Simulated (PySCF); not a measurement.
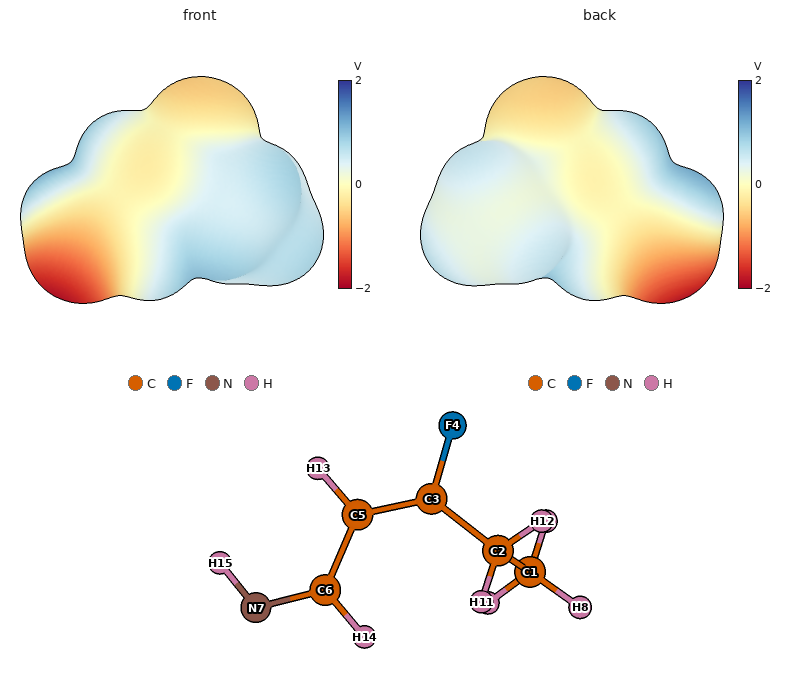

C$_{5}$H$_{8}$FN (SMILES [H]/N=C\C=C(\F)CC). The molecular electrostatic potential painted on the density surface at 0.001 e/bohr³, seen from the front and from behind; the colour scale runs from red (negative) to blue (positive). The bare structure is drawn below in the same view.

Geometry: GFN2-xTB.

These are results of PySCF, PBE0/pcSseg-1, SCF density, gas phase, non-relativistic, not measurements.

```xyz
15

C    -2.0619    0.3259   -0.0888
C    -0.7979    0.9439    0.5185
C     0.1435   -0.1214    0.9678
F    -0.1672   -0.6025    2.1938
C     1.1842   -0.6642    0.3340
C     1.6453   -0.2820   -0.9879
N     2.6105   -0.7813   -1.6274
H    -2.7621    1.1093   -0.3664
H    -2.5449   -0.3317    0.6299
H    -1.8127   -0.2529   -0.9751
H    -0.3117    1.5911   -0.2104
H    -1.0737    1.5428    1.3896
H     1.7366   -1.4520    0.8319
H     1.1063    0.5142   -1.4917
H     3.1014   -1.5312   -1.1396
```

Which sites attract a positive test charge, and which a negative one?

Answer. A positive charge is drawn to the negative regions and a negative charge to the positive ones. The most negative region (about −1.8 V) lies over N7, the most positive (about +1.1 V) over H15. N7 is a likely acceptor of a hydrogen bond.

How polar is the molecule by this calculation?

Answer. Its dipole moment is 2.20 D.

The PBE0/pcSseg-1 NMR shielding run behind this (15 atoms in its input) took 36 s of wall time on one thread (processor not recorded).
